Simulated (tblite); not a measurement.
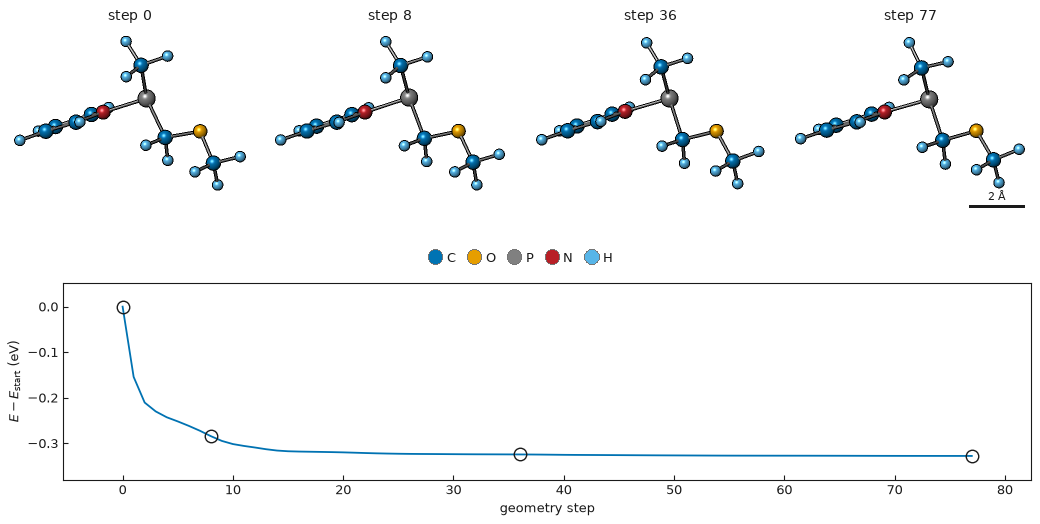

Frames of a relaxation of C7H12NOP, marked on the history of the run. The picture is a ball-and-stick view, seen at a tilt.

Computed with GFN2-xTB geometry optimisation, gas phase in tblite. 

### What happens along the run?

After 77 geometry steps the energy has fallen by 0.328 eV. The atom that moves furthest after the best rigid fit is an H atom (0.28 Å). By element the largest moves are H 0.28 Å, O 0.15 Å, C 0.14 Å, P 0.12 Å, N 0.05 Å. Near-neighbour distances that change, for instance: C–O 1.443 → 1.404 Å, C–P 1.834 → 1.871 Å, C–C 1.389 → 1.362 Å, C–P 1.822 → 1.849 Å. Bond angles that change, for instance: O–C–P 115.5° → 104.4°, C–P–N 104.0° → 98.0°, C–P–N 106.0° → 100.2°. Cost: 0.57 s on 1 thread of Arm Neoverse V2, on a shared host. From step 0 to 8: the P atom moves most (0.11 Å), energy −0.284 eV. From step 8 to 36: an H atom moves most (0.11 Å), energy −0.040 eV. From step 36 to 77: an H atom moves most (0.13 Å), energy −0.003 eV.

```
step  E − E(0), eV
   0        0.0000
   1       -0.1542
   2       -0.2106
   3       -0.2300
   4       -0.2428
   5       -0.2519
   6       -0.2617
   7       -0.2724
   8       -0.2843
   9       -0.2948
  10       -0.3017
  14       -0.3159
  17       -0.3185
  21       -0.3206
  24       -0.3225
  28       -0.3236
  31       -0.3240
  35       -0.3244
  38       -0.3248
  42       -0.3256
  45       -0.3260
  49       -0.3265
  52       -0.3268
  56       -0.3271
  59       -0.3272
  63       -0.3273
  66       -0.3274
  70       -0.3276
  73       -0.3277
  77       -0.3278
```
